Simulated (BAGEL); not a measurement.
# A workflow on C4H11As (tert-butylarsine)

We compute a series of 15 runs (PBE0/6-31G*, RI-MP2/6-31G*) of C4H11As. 

Program for the calculation: BAGEL 1.2.2.

1 further run of the same task is left out (set aside as unsound or not needed).

## (1) The structure to begin with

C4H11As: 16 atoms, total charge 0, spin state singlet. As SMILES, `CC(C)(C)[AsH2]`. One bond was lengthened or shortened from a relaxed shape.

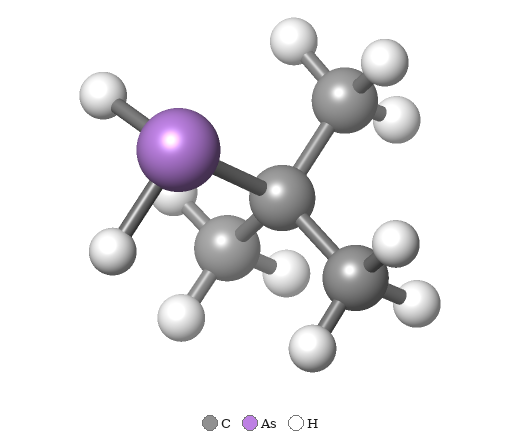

Viewed from a chosen angle; carbon grey, arsenic purple, hydrogen white.

## (2) A single-point energy at PBE0/6-31G(d) (density fitting with svp-jkfit, spherical functions) (run 1)

job.json reads:

```json
{ "bagel": [

{
  "title": "molecule",
  "basis": "6-31gs.json",
  "df_basis": "svp-jkfit",
  "geometry": [
    { "atom": "C", "xyz": [    -1.21235757,     0.93656716,    -2.30553579 ] },
    { "atom": "C", "xyz": [     0.24792829,    -0.16223299,    -0.08971853 ] },
    { "atom": "C", "xyz": [     2.95048231,     0.82960867,    -0.08287772 ] },
    { "atom": "C", "xyz": [     0.24843851,    -3.03809379,    -0.22012853 ] },
    { "atom": "As", "xyz": [    -1.28849464,     0.79338262,     3.23053027 ] },
    { "atom": "H", "xyz": [    -1.25177726,     2.99939220,    -2.24022686 ] },
    { "atom": "H", "xyz": [    -0.32014228,     0.37632006,    -4.09161044 ] },
    { "atom": "H", "xyz": [    -3.16351870,     0.26354121,    -2.33703753 ] },
    { "atom": "H", "xyz": [     4.03951258,     0.07471977,     1.50188440 ] },
    { "atom": "H", "xyz": [     3.00458517,     2.89211245,     0.02708544 ] },
    { "atom": "H", "xyz": [     3.76790602,     0.35492836,    -1.56783018 ] },
    { "atom": "H", "xyz": [    -1.67156102,    -3.80127859,    -0.21096336 ] },
    { "atom": "H", "xyz": [     1.27871720,    -3.87648969,     1.36195018 ] },
    { "atom": "H", "xyz": [     1.16236676,    -3.66557735,    -1.96933462 ] },
    { "atom": "H", "xyz": [    -1.62700128,     3.58343096,     2.59142490 ] },
    { "atom": "H", "xyz": [    -4.00119649,     0.18311446,     2.47142729 ] }
  ]
},

{ "title": "ks", "xc_func": "pbe0" },

{ "title": "print", "file": "orbitals.molden", "orbitals": true }

]}
```

The basis set 6-31G* is read from a file made from the Basis Set Exchange's data (not shown).

On the command line:

```sh
$ BAGEL_NUM_THREADS=1 BAGEL job.json > job.out
```

What it wrote:

```text
* using 1 threads per process

  ===============================================================
  ===============================================================

  *** Geometry ***

  { "atom" : "C", "xyz" : [     -1.212358,      0.936567,     -2.305536 ] },
  { "atom" : "C", "xyz" : [      0.247928,     -0.162233,     -0.089719 ] },
  { "atom" : "C", "xyz" : [      2.950482,      0.829609,     -0.082878 ] },
  { "atom" : "C", "xyz" : [      0.248439,     -3.038094,     -0.220129 ] },
  { "atom" : "As", "xyz" : [     -1.288495,      0.793383,      3.230530 ] },
  { "atom" : "H", "xyz" : [     -1.251777,      2.999392,     -2.240227 ] },
  { "atom" : "H", "xyz" : [     -0.320142,      0.376320,     -4.091610 ] },
  { "atom" : "H", "xyz" : [     -3.163519,      0.263541,     -2.337038 ] },
  { "atom" : "H", "xyz" : [      4.039513,      0.074720,      1.501884 ] },
  { "atom" : "H", "xyz" : [      3.004585,      2.892112,      0.027085 ] },
  { "atom" : "H", "xyz" : [      3.767906,      0.354928,     -1.567830 ] },
  { "atom" : "H", "xyz" : [     -1.671561,     -3.801279,     -0.210963 ] },
  { "atom" : "H", "xyz" : [      1.278717,     -3.876490,      1.361950 ] },
  { "atom" : "H", "xyz" : [      1.162367,     -3.665577,     -1.969335 ] },
  { "atom" : "H", "xyz" : [     -1.627001,      3.583431,      2.591425 ] },
  { "atom" : "H", "xyz" : [     -4.001196,      0.183114,      2.471427 ] },

  Number of auxiliary basis functions:      764

  Since a DF basis is specified, we compute 2- and 3-index integrals:
    o Being stored without compression. Storage requirement is 0.074 GB

  Number of basis functions:      110
  Number of electrons      :       68

    * METHOD: MOLECULE                             1.41

  *** Kohn-Sham DFT ***

    * Removing 34621 points whose weight is below 1.00e-10
    * Grid points: 203875

  === Nuclear Repulsion ===
   370.5677857022

       - DIIS with orbital gradients will be used.

  === KS iteration (pbe0 / 6-31gs.json) ===
      0      -2237.82033325          0.10994708           1.82
      1      -2016.73674831          0.18646982           1.75
      2      -2195.14465424          0.06421466           1.73
      3      -2018.70886263          0.20546306           1.71
      4      -2022.31270377          0.20174886           1.81
      5      -2022.44316823          0.20145311           1.73
      6      -2023.00148131          0.20091246           1.74
      7      -2019.15703579          0.19415686           1.74
      8      -2194.73298662          0.05782563           1.73
      9      -2018.41074872          0.19589688           1.68
[... 86 lines of this table left out ...]
     96      -2018.81827543          0.19737413           1.66
     97      -2018.78004344          0.19724428           1.66
     98      -2194.63864851          0.06206181           1.65
     99      -2018.70253694          0.19689919           1.64
    * Max iteration reached in SCF.

    * Permanent dipole moment:
           (   59.478435,   -36.253618,  -115.898277) a.u.

    * METHOD: KS                                 170.42

    * METHOD: PRINT                                0.04

  ===============================================================
```

Run time: 2.9 min. Hardware: 1 thread of Arm Neoverse N1, shared host; peak memory 1.1 GiB.

No converged result was reached.

## (3) Bond 11-3 at 1.096 A: the energy at RI-MP2/6-31G(d) (density fitting with svp-jkfit, spherical functions) (run 2)

job.json reads:

```json
{ "bagel": [

{
  "title": "molecule",
  "basis": "6-31gs.json",
  "df_basis": "svp-jkfit",
  "angstrom": false,
  "geometry": [
    { "atom": "C", "xyz": [ -1.35662494,  1.02034439, -2.04345723 ] },
    { "atom": "C", "xyz": [  0.10366093, -0.07845576,  0.17236003 ] },
    { "atom": "C", "xyz": [  2.80621495,  0.91338589,  0.17920084 ] },
    { "atom": "C", "xyz": [  0.10417115, -2.95431657,  0.04195003 ] },
    { "atom": "As", "xyz": [ -1.43276200,  0.87715984,  3.49260883 ] },
    { "atom": "H", "xyz": [ -1.39604462,  3.08316943, -1.97814830 ] },
    { "atom": "H", "xyz": [ -0.46440964,  0.46009729, -3.82953188 ] },
    { "atom": "H", "xyz": [ -3.30778606,  0.34731843, -2.07495897 ] },
    { "atom": "H", "xyz": [  3.89524522,  0.15849700,  1.76396296 ] },
    { "atom": "H", "xyz": [  2.86031781,  2.97588968,  0.28916400 ] },
    { "atom": "H", "xyz": [  3.76790602,  0.35492836, -1.56783018 ] },
    { "atom": "H", "xyz": [ -1.81582838, -3.71750136,  0.05111520 ] },
    { "atom": "H", "xyz": [  1.13444984, -3.79271246,  1.62402874 ] },
    { "atom": "H", "xyz": [  1.01809940, -3.58180012, -1.70725606 ] },
    { "atom": "H", "xyz": [ -1.77126864,  3.66720819,  2.85350346 ] },
    { "atom": "H", "xyz": [ -4.14546385,  0.26689169,  2.73350585 ] }
  ]
},
{ "title": "hf", "charge": 0 },
{ "title": "mp2", "charge": 0, "ncore": 13 }

]}
```

The basis set 6-31G* is read from a file made from the Basis Set Exchange's data (not shown).

On the command line:

```sh
$ BAGEL_NUM_THREADS=1 BAGEL job.json > job.out
```

What it wrote:

```text
* using 1 threads per process

  ===============================================================
  ===============================================================

  *** Geometry ***

  { "atom" : "C", "xyz" : [     -1.356625,      1.020344,     -2.043457 ] },
  { "atom" : "C", "xyz" : [      0.103661,     -0.078456,      0.172360 ] },
  { "atom" : "C", "xyz" : [      2.806215,      0.913386,      0.179201 ] },
  { "atom" : "C", "xyz" : [      0.104171,     -2.954317,      0.041950 ] },
  { "atom" : "As", "xyz" : [     -1.432762,      0.877160,      3.492609 ] },
  { "atom" : "H", "xyz" : [     -1.396045,      3.083169,     -1.978148 ] },
  { "atom" : "H", "xyz" : [     -0.464410,      0.460097,     -3.829532 ] },
  { "atom" : "H", "xyz" : [     -3.307786,      0.347318,     -2.074959 ] },
  { "atom" : "H", "xyz" : [      3.895245,      0.158497,      1.763963 ] },
  { "atom" : "H", "xyz" : [      2.860318,      2.975890,      0.289164 ] },
  { "atom" : "H", "xyz" : [      3.767906,      0.354928,     -1.567830 ] },
  { "atom" : "H", "xyz" : [     -1.815828,     -3.717501,      0.051115 ] },
  { "atom" : "H", "xyz" : [      1.134450,     -3.792712,      1.624029 ] },
  { "atom" : "H", "xyz" : [      1.018099,     -3.581800,     -1.707256 ] },
  { "atom" : "H", "xyz" : [     -1.771269,      3.667208,      2.853503 ] },
  { "atom" : "H", "xyz" : [     -4.145464,      0.266892,      2.733506 ] },

  Number of auxiliary basis functions:      764

  Since a DF basis is specified, we compute 2- and 3-index integrals:
    o Being stored without compression. Storage requirement is 0.074 GB

  Number of basis functions:      110
  Number of electrons      :       68

    * METHOD: MOLECULE                             1.38

  *** RHF ***

  === Nuclear Repulsion ===
   369.6572163080

      * DIIS with orbital gradients will be used.

  === RHF iteration (6-31gs.json) ===
      0      -2391.61509682          0.01163065           0.40
      1      -2391.74119796          0.00432574           0.38
      2      -2391.75880727          0.00163959           0.38
      3      -2391.76131567          0.00028905           0.38
      4      -2391.76140751          0.00005845           0.38
      5      -2391.76141374          0.00001486           0.38
      6      -2391.76141414          0.00000604           0.39
      7      -2391.76141421          0.00000137           0.38
      8      -2391.76141422          0.00000046           0.38
      9      -2391.76141422          0.00000016           0.38
     10      -2391.76141422          0.00000006           0.38
     11      -2391.76141422          0.00000002           0.38
     12      -2391.76141422          0.00000000           0.38
    * SCF iteration converged.

    * Permanent dipole moment:
           (   -0.088748,     0.044921,     0.483106) a.u.

    * METHOD: HF                                   5.82

  *** RHF ***

  === Nuclear Repulsion ===
   369.6572163080

      * DIIS with orbital gradients will be used.

  === RHF iteration (6-31gs.json) ===
      0      -2391.76141422          0.00000000           0.38
    * SCF iteration converged.

    * Permanent dipole moment:
           (   -0.088748,     0.044921,     0.483106) a.u.

  === DF-MP2 calculation ===

    * freezing 13 orbitals
    * 3-index integral transformation done
    * assembly done

      MP2 correlation energy:   -0.7848210938      0.29

      MP2 total energy:       -2392.5462353102

    * METHOD: MP2                                  1.13

  ===============================================================
```

Run time: 8.7 s. Hardware: 1 thread of Arm Neoverse N1, shared host; peak memory 0.27 GiB.

Runs 3 to 12 aren't shown in full; the table further down has their settings and results.

[end of part 1 of 2]
